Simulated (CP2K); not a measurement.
# C4H8S (SMILES C/C=C/SC): a chain of runs

Wanted: a structure relaxation (PM3), then a geometry optimisation (PM3), then a geometry optimisation (PM3), then a structure relaxation (PM3), then a structure relaxation (PM3), then a geometry optimisation (PM3) of C4H8S. 

The results are computed with CP2K 2026.2.

3 further runs of the same task are left out: 1 that didn't finish, 2 set aside as unsound or not needed.

## (1) The structure to begin with

The species is C4H8S (13 atoms), meant as a singlet with charge 0. SMILES: `C/C=C/SC`. One bond was lengthened or shortened from a relaxed shape. The run starts from this shape.

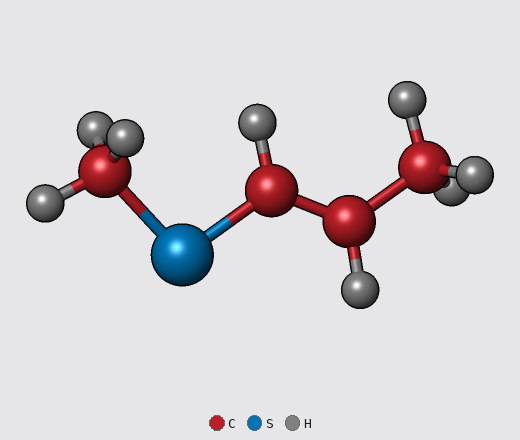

The structure, seen from a chosen angle (carbon red, sulfur blue, hydrogen grey).

## (2) A structure relaxation at PM3 (held atoms (13, 5), held value 0.978 angstrom, restraint k 0.5 a.u.) (run 1)

Input file run.inp:

```
&FORCE_EVAL
  METHOD QS
  &DFT
    # Quickstep
    &QS
      METHOD PM3
      EPS_DEFAULT 1.0E-10
      &SE
        &COULOMB
          CUTOFF [angstrom] 50
          RC_RANGE [angstrom] 0
        &END COULOMB
        &EXCHANGE
          CUTOFF [angstrom] 50
          RC_RANGE [angstrom] 0
        &END EXCHANGE
      &END SE
    &END QS
    # no periodic images
    &POISSON
      PERIODIC NONE
      POISSON_SOLVER ANALYTIC
    &END POISSON
    &SCF
      SCF_GUESS ATOMIC
      EPS_SCF 1.0E-07
      MAX_SCF 150
      &DIAGONALIZATION
        ALGORITHM STANDARD
      &END DIAGONALIZATION
      &MIXING
        METHOD DIRECT_P_MIXING
        ALPHA 0.4
      &END MIXING
    &END SCF
    &PRINT
      &MOMENTS
        PERIODIC F
        REFERENCE COM
        MAX_MOMENT 1
      &END MOMENTS
      &MULLIKEN OFF
      &END MULLIKEN
      &HIRSHFELD OFF
      &END HIRSHFELD
    &END PRINT
  &END DFT
  &SUBSYS
    # vacuum box
    &CELL
      ABC 13.6 12.5 11.8
      PERIODIC NONE
    &END CELL
    &COORD
      UNIT bohr
      C     -3.3001232     2.3260261     2.3628153
      C     -1.9241002     1.7202177    -0.0219435
      C     -0.0139840     0.1076388    -0.1578715
      S      1.5819275    -0.6258773    -2.9828609
      C      4.1287303    -2.5521885    -1.7100925
      H     -2.5590860     1.2389233     3.9412090
      H     -3.1210717     4.3318948     2.7946555
      H     -5.3058596     1.9107210     2.1510526
      H     -2.5623930     2.6791214    -1.7092611
      H      0.6900524    -0.8951444     1.4726787
      H      5.2590700    -3.1667652    -3.3069300
      H      3.3423208    -4.1824363    -0.7399071
      H      5.1591980    -1.5344765    -0.5620234
    &END COORD
    &TOPOLOGY
      &CENTER_COORDINATES
      &END CENTER_COORDINATES
    &END TOPOLOGY
    &COLVAR
      &DISTANCE
        ATOMS 13 5
      &END DISTANCE
    &END COLVAR
  &END SUBSYS
&END FORCE_EVAL

# ionic moves
&MOTION
  &GEO_OPT
    OPTIMIZER BFGS
    MAX_ITER 100
    MAX_FORCE 0.001
    RMS_FORCE 6.7E-04
  &END GEO_OPT
  &CONSTRAINT
    &COLLECTIVE
      COLVAR 1
      INTERMOLECULAR T
      TARGET [angstrom] 0.9780
      &RESTRAINT
        K 0.5
      &END RESTRAINT
    &END COLLECTIVE
  &END CONSTRAINT
  # extra output
  &PRINT
    &TRAJECTORY
      &EACH
        GEO_OPT 1
      &END EACH
    &END TRAJECTORY
    &FORCES ON
      &EACH
        GEO_OPT 1
      &END EACH
    &END FORCES
    &RESTART OFF
    &END RESTART
    &RESTART_HISTORY OFF
    &END RESTART_HISTORY
  &END PRINT
&END MOTION

&GLOBAL
  PROJECT run
  RUN_TYPE GEO_OPT
  PRINT_LEVEL LOW
&END GLOBAL
```

Launch:

```console
OMP_NUM_THREADS=1 cp2k.psmp -i run.inp -o run.out
```

What it wrote:

```text
CP2K| version string:                                       CP2K version 2026.2
 CP2K| Input file name                                                   run.inp

 GLOBAL| Basis set file name                                           BASIS_SET
 GLOBAL| Potential file name                                           POTENTIAL
 GLOBAL| Coordinate file name                                      __STD_INPUT__
 GLOBAL| Method name                                                        CP2K
 GLOBAL| Project name                                                        run
 GLOBAL| Run type                                                        GEO_OPT
 GLOBAL| FFT library                                                       FFTW3
 GLOBAL| Diagonalization library                                       ScaLAPACK
 GLOBAL| Global print level                                                  LOW
 GLOBAL| Total number of message passing processes                             1
 GLOBAL| Number of threads for this process                                    1
 GLOBAL| CPU model name            Intel(R) Xeon(R) Platinum 8375C CPU @ 2.90GHz

          ----------------------------------------------------------------------
 COLVARS| COLVAR INPUT INDEX:        1
 COLVARS| BOND          >>> ATOMS:                                    13       5
          ----------------------------------------------------------------------
 RESTRAINT| Active restraint on COLLECTIVE section Nr.     1. K [a.u.]= 0.500000

 GENERATE|  Preliminary Number of Bonds generated:                             0
 GENERATE|  Achieved consistency in connectivity generation.

                                   2008 - 2015

 SEMIEMPIRICAL|                             Coulomb Integral cutoff/taper values
 SEMIEMPIRICAL| Cutoff [a.u.]                                             94.486
 SEMIEMPIRICAL| Taper  [a.u.]                                             94.486
 SEMIEMPIRICAL| Range  [a.u.]                                              0.000

 SEMIEMPIRICAL|                            Exchange Integral cutoff/taper values
 SEMIEMPIRICAL| Cutoff [a.u.]                                             94.486
 SEMIEMPIRICAL| Taper  [a.u.]                                             94.486
 SEMIEMPIRICAL| Range  [a.u.]                                              0.000

 TOTAL NUMBERS AND MAXIMUM NUMBERS

  Total number of            - Atomic kinds:                                   3
                             - Atoms:                                         13
                             - Shell sets:                                    18
                             - Shells:                                        18
                             - Primitive Cartesian functions:                108
                             - Cartesian basis functions:                     28
                             - Spherical basis functions:                     28

  Maximum angular momentum of the orbital basis functions:                     1

 SCF PARAMETERS         Density guess:                                    ATOMIC
                        --------------------------------------------------------
                        max_scf:                                             150
                        max_scf_history:                                       0
                        max_diis:                                              4
                        --------------------------------------------------------
                        eps_scf:                                        1.00E-07
                        eps_scf_history:                                0.00E+00
                        eps_diis:                                       1.00E-01
                        eps_eigval:                                     1.00E-05
                        --------------------------------------------------------
                        level_shift [a.u.]:                             0.000000
                        --------------------------------------------------------
                        Mixing method:                           DIRECT_P_MIXING
                        --------------------------------------------------------
                        No outer SCF

 BFGS| Use rational function optimization for step estimation:                NO
 BFGS| Use model Hessian for initial guess:                                  YES
 BFGS| Restart Hessian:                                                       NO
 BFGS| Trust radius:                                                       0.472

 *******************************************************************************
 ***                     STARTING GEOMETRY OPTIMIZATION                      ***
 ***                                   BFGS                                  ***
 *******************************************************************************

 Extrapolation method: initial_guess

 Number of electrons:                                                         30
 Number of occupied orbitals:                                                 15
 Number of molecular orbitals:                                                15

 Number of orbital functions:                                                 28
 Number of independent orbital functions:                                     28

 SCF WAVEFUNCTION OPTIMIZATION

[... 28 lines left out ...]
  Total energy [eV]:                                         -783.09264552946172
[... 14 lines left out ...]
 OPT| Total energy [hartree]                                      -28.7781264510
[... 46 lines left out ...]
 SE_DIPOLE| Moment [a.u.]          -0.16905878       0.20003553      -0.64181445
[... 22 lines left out ...]
 OPT| Convergence limit for RMS step size                           0.0015000000
[... 27 lines left out ...]
  Step     Update method      Time    Convergence         Total energy    Change
[... 28 lines left out ...]
 SE_DIPOLE| Moment [Debye]         -0.42648612       0.51348321      -1.62218064
[... 22 lines left out ...]
 OPT| RMS step size is converged                                              NO
[... 41 lines left out ...]
  *** SCF run converged in    12 steps ***
[... 14 lines left out ...]
 SE_DIPOLE| Derivative [a.u.]       0.00000000       0.00000000       0.00000000
[... 24 lines left out ...]
 OPT| Convergence limit for maximum gradient                        0.0010000000
[... 44 lines left out ...]
  Total energy [eV]:                                         -783.29526045532123
[... 14 lines left out ...]
 OPT| Total energy [hartree]                                      -28.7834856725
[... 18 lines left out ...]
 OPT| Maximum gradient is converged                                           NO
[... 46 lines left out ...]
  Heat of formation [kcal/mol]:                                 5.93825620566481
[... 21 lines left out ...]
 OPT| Convergence limit for maximum step size                       0.0030000000
[... 11 lines left out ...]
 OPT| Convergence limit for RMS gradient                            0.0006700000
[... 48 lines left out ...]
 SE_DIPOLE| Dipole type                                             non-periodic
[... 20 lines left out ...]
 OPT| Maximum step size is converged                                          NO
[... 11 lines left out ...]
 OPT| RMS gradient is converged                                              YES
[... 47 lines left out ...]
 SE_DIPOLE| Moment [a.u.]          -0.17776594       0.21051782      -0.61960022
[... 22 lines left out ...]
 OPT| Convergence limit for RMS step size                           0.0015000000
[... 27 lines left out ...]
  Step     Update method      Time    Convergence         Total energy    Change
[... 27 lines left out ...]
 SE_DIPOLE| Moment [Debye]         -0.44970993       0.53929089      -1.57567952
[... 22 lines left out ...]
 OPT| RMS step size is converged                                              NO
[... 39 lines left out ...]
  *** SCF run converged in    10 steps ***
[... 14 lines left out ...]
 SE_DIPOLE| Derivative [a.u.]       0.00000000       0.00000000       0.00000000
[... 24 lines left out ...]
 OPT| Convergence limit for maximum gradient                        0.0010000000
[... 43 lines left out ...]
  Total energy [eV]:                                         -783.30246648315301
[... 14 lines left out ...]
 OPT| Total energy [hartree]                                      -28.7836579746
[... 18 lines left out ...]
 OPT| Maximum gradient is converged                                           NO
[... 45 lines left out ...]
  Heat of formation [kcal/mol]:                                 5.83991626856158
[... 21 lines left out ...]
 OPT| Convergence limit for maximum step size                       0.0030000000
[... 11 lines left out ...]
 OPT| Convergence limit for RMS gradient                            0.0006700000
[... 44 lines left out ...]
 SE_DIPOLE| Dipole type                                             non-periodic
[... 20 lines left out ...]
 OPT| Maximum step size is converged                                          NO
[... 11 lines left out ...]
 OPT| RMS gradient is converged                                              YES
[... 44 lines left out ...]
 SE_DIPOLE| Moment [a.u.]          -0.17594839       0.21963056      -0.61093633
[... 22 lines left out ...]
 OPT| Convergence limit for RMS step size                           0.0015000000
[... 27 lines left out ...]
  Step     Update method      Time    Convergence         Total energy    Change
[... 26 lines left out ...]
 SE_DIPOLE| Moment [Debye]         -0.44694985       0.55947046      -1.55018737
[... 22 lines left out ...]
 OPT| RMS step size is converged                                             YES
[... 37 lines left out ...]
  *** SCF run converged in     8 steps ***
[... 6 lines left out ...]
  Total energy [eV]:                                         -783.30328740970299

  Atomic reference energy [eV]:                               783.55616757929602
  Heat of formation [kcal/mol]:                                 5.83155570867138

 SE_DIPOLE| Dipole type                                             non-periodic
 SE_DIPOLE| Moment [a.u.]          -0.17583817       0.22065155      -0.60951653
 SE_DIPOLE| Moment [Debye]         -0.44693600       0.56084024      -1.54923634
 SE_DIPOLE| Derivative [a.u.]       0.00000000       0.00000000       0.00000000

 ENERGY| Total FORCE_EVAL ( QS ) energy [hartree]            -28.783693035605488

 OPT| **************************************************************************
 OPT| Step number                                                             15
 OPT| Optimization method                                                   BFGS
 OPT| Total energy [hartree]                                      -28.7836930356
 OPT| Effective energy change [hartree]                            -0.0000008953
 OPT| Predicted energy change [hartree]                            -0.0000006596
 OPT| Scaling factor                                                0.0000000000
 OPT| Step size                                                     0.0026445134
 OPT| Trust radius                                                  0.4724315332
 OPT| Decrease in energy                                                     YES
 OPT| Used time [s]                                                        0.028
 OPT|
 OPT| Maximum step size                                             0.0026445134
 OPT| Convergence limit for maximum step size                       0.0030000000
 OPT| Maximum step size is converged                                         YES
 OPT|
 OPT| RMS step size                                                 0.0009561868
 OPT| Convergence limit for RMS step size                           0.0015000000
 OPT| RMS step size is converged                                             YES
 OPT|
 OPT| Maximum gradient                                              0.0001144136
 OPT| Convergence limit for maximum gradient                        0.0010000000
 OPT| Maximum gradient is converged                                          YES
 OPT|
 OPT| RMS gradient                                                  0.0000552133
 OPT| Convergence limit for RMS gradient                            0.0006700000
 OPT| RMS gradient is converged                                              YES
 OPT| **************************************************************************
 OPT| Estimated peak process memory after this step [MiB]                    188

 *******************************************************************************
 ***                    GEOMETRY OPTIMIZATION COMPLETED                      ***
 *******************************************************************************

 write_final_structure: Optimization converged, writing XYZ file gladly:
  run-FINAL-1_15.xyz

 write_final_structure: Optimization converged, writing CIF file gladly:
  run-FINAL-1_15.cif

 write_final_structure: Done!

                    Reevaluating energy at the minimum

 Extrapolation method: ASPC

 Number of electrons:                                                         30
 Number of occupied orbitals:                                                 15
 Number of molecular orbitals:                                                15

 Number of orbital functions:                                                 28
 Number of independent orbital functions:                                     28

 SCF WAVEFUNCTION OPTIMIZATION

  Step     Update method      Time    Convergence         Total energy    Change
  ------------------------------------------------------------------------------
     1 P_Mix/Diag. 0.40E+00    0.0     0.00037295       -28.7858662381 -2.88E+01
     2 P_Mix/Diag. 0.40E+00    0.0     0.00029272       -28.7858665547 -3.17E-07
     3 DIIS/Diag.  0.34E-04    0.0     0.00040613       -28.7858668036 -2.49E-07
     4 DIIS/Diag.  0.97E-05    0.0     0.00002979       -28.7858673953 -5.92E-07
     5 DIIS/Diag.  0.16E-04    0.0     0.00002000       -28.7858673911  4.18E-09
     6 DIIS/Diag.  0.12E-04    0.0     0.00006187       -28.7858673941 -2.97E-09
     7 DIIS/Diag.  0.22E-06    0.0     0.00000107       -28.7858673980 -3.87E-09
     8 DIIS/Diag.  0.10E-06    0.0     0.00000009       -28.7858673980 -1.69E-12

  *** SCF run converged in     8 steps ***

  Core-core repulsion energy [eV]:                           2061.49488480245282
  Core Hamiltonian energy [eV]:                             -1163.63197497093802
  Two-electron integral energy [eV]:                        -3362.33239448242148
  Electronic energy [eV]:                                   -2844.79817221214853

  Total energy [eV]:                                         -783.30328740969605

  Atomic reference energy [eV]:                               783.55616757929602
  Heat of formation [kcal/mol]:                                 5.83155570883189

 SE_DIPOLE| Dipole type                                             non-periodic
 SE_DIPOLE| Moment [a.u.]          -0.17583944       0.22065292      -0.60951518
 SE_DIPOLE| Moment [Debye]         -0.44693925       0.56084372      -1.54923291
 SE_DIPOLE| Derivative [a.u.]       0.00000000       0.00000000       0.00000000

 ENERGY| Total FORCE_EVAL ( QS ) energy [hartree]            -28.783693035605225

 MEMORY| Estimated peak process memory [MiB]                                 188

 -------------------------------------------------------------------------------
 -                                                                             -
 -                                T I M I N G                                  -
 -                                                                             -
 -------------------------------------------------------------------------------
 SUBROUTINE                       CALLS  ASD         SELF TIME        TOTAL TIME
                                MAXIMUM       AVERAGE  MAXIMUM  AVERAGE  MAXIMUM
 CP2K                                 1  1.0    0.004    0.004    0.551    0.551
 cp_geo_opt                           1  2.0    0.000    0.000    0.542    0.542
 geoopt_bfgs                          1  3.0    0.004    0.004    0.542    0.542
 cp_eval_at                          17  4.0    0.003    0.003    0.520    0.520
 qs_forces                           16  5.0    0.001    0.001    0.494    0.494
 qs_energies                         17  5.9    0.001    0.001    0.475    0.475
 scf_env_do_scf                      17  6.9    0.001    0.001    0.427    0.427
 scf_env_do_scf_inner_loop          189  8.0    0.013    0.013    0.427    0.427
 qs_scf_new_mos                     189  9.0    0.003    0.003    0.292    0.292
 calculate_dm_sparse                205 10.0    0.001    0.001    0.153    0.153
 cp_dbcsr_plus_fm_fm_t              205 11.0    0.003    0.003    0.152    0.152
 dbcsr_multiply_generic             205 12.0    0.008    0.008    0.119    0.119
 rebuild_ks_matrix                  205  9.7    0.001    0.001    0.111    0.111
 build_se_fock_matrix               205 10.7    0.003    0.003    0.111    0.111
 qs_ks_update_qs_env                189  9.0    0.001    0.001    0.098    0.098
 -------------------------------------------------------------------------------

 -------------------------------------------------------------------------------
```

Wall time 1.6 s (1 thread of Intel Xeon Platinum 8375C at 2.90GHz (Ice Lake), shared host); peak memory 0.18 GiB.

Step by step:

```
step  energy from the first frame kept (eV)
   1                                 0.0000
   2                                -0.1876
   3                                -0.1921
   4                                -0.1957
   5                                -0.1972
   6                                -0.1983
   7                                -0.1989
   8                                -0.1993
   9                                -0.1998
  10                                -0.2004
  11                                -0.2008
  12                                -0.2011
  13                                -0.2013
  14                                -0.2013
  15                                -0.2013
  16                                -0.2013
```

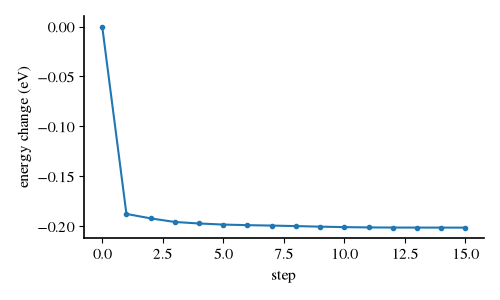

Energy along the run.

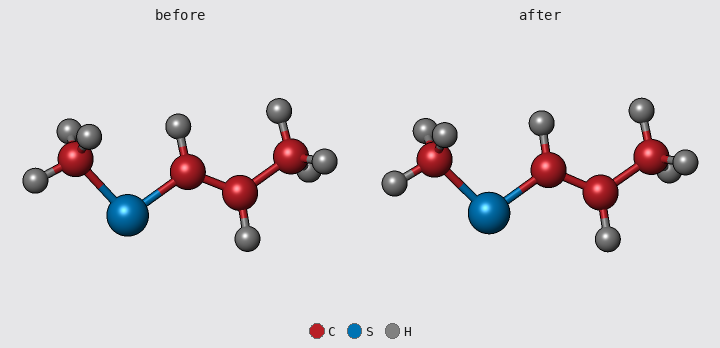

Before and after, at one scale.

After the run. Bond lengths: C1–C2 1.479 Å, C2–C3 1.335 Å, C3–S4 1.746 Å, S4–C5 1.811 Å, C1–H6 1.098 Å, C1–H7 1.099 Å, C1–H8 1.098 Å, C2–H9 1.098 Å, C3–H10 1.097 Å, C5–H11 1.101 Å, C5–H12 1.099 Å, C5–H13 1.013 Å. Some angles: C1–C2–C3 122.9°, C2–C3–S4 122.1°, C3–S4–C5 102.1°, C1–C2–H9 116.1°, C3–C2–H9 121.0°, C2–C1–H6 113.2°, C2–C1–H7 110.2°, C2–C1–H8 110.4°, C2–C3–H10 120.6°, S4–C3–H10 117.4°.

[end of part 1 of 3]
